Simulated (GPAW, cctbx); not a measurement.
# What bonds do to a routine refinement of NiSb

NiSb (space group P6₃/mmc, No. 194), with a = 3.970 Å and c = 5.171 Å. X-ray intensities were simulated from a density by PBE in GPAW (a 450 eV cutoff and 7 × 7 × 5 k-points), with known thermal motion and noise (60,000 counts for the strongest reflection, and 1.5 % on top), and then refined in cctbx with spherical atoms, as is usual. The goodness of fit tells how far the misfit exceeds the noise, for three ranges of the data; d is the spacing of the reflecting planes.

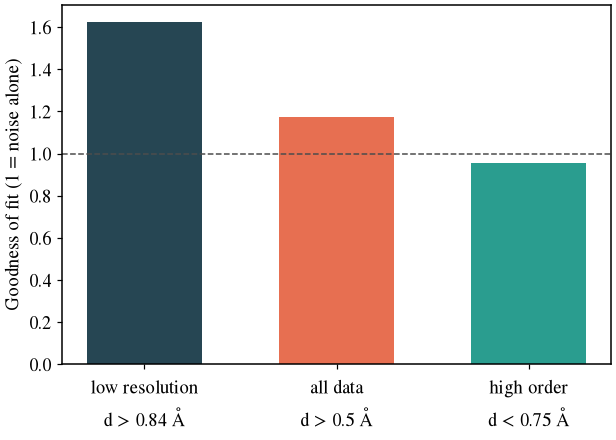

With the low-resolution data alone the goodness of fit is 1.6, with the high-order data 1.0. Electrons moved by bonding scatter mostly to low angles, and spherical atoms can't follow them there. In all three fits the displacement parameters stay within 5 % or three standard uncertainties of the true ones.

The structure is taken as given: this run doesn't tell whether it is the form that the compound takes at room conditions.

What the underlying runs cost (NiSb), on shared hosts:

| program | run | level | atoms | k-mesh | cutoff | hardware | runs | wall time |
| --- | --- | --- | --- | --- | --- | --- | --- | --- |
| GPAW | SCF and density | PBE, spin-polarised | 4 | 7×7×5 | 450 eV | 4 MPI ranks of Arm Neoverse N1 | 1 | 49 s |
| cctbx | simulated reflections | – | – | – | – | 1 thread of Arm Neoverse N1 | 1 | 0.51 s |
| cctbx | refinement | – | – | – | – | 1 thread of Arm Neoverse N1 | 3 | 0.58 to 0.62 s each |

Each time is that of one step. Some steps read the files of earlier runs, which need not all be listed here.
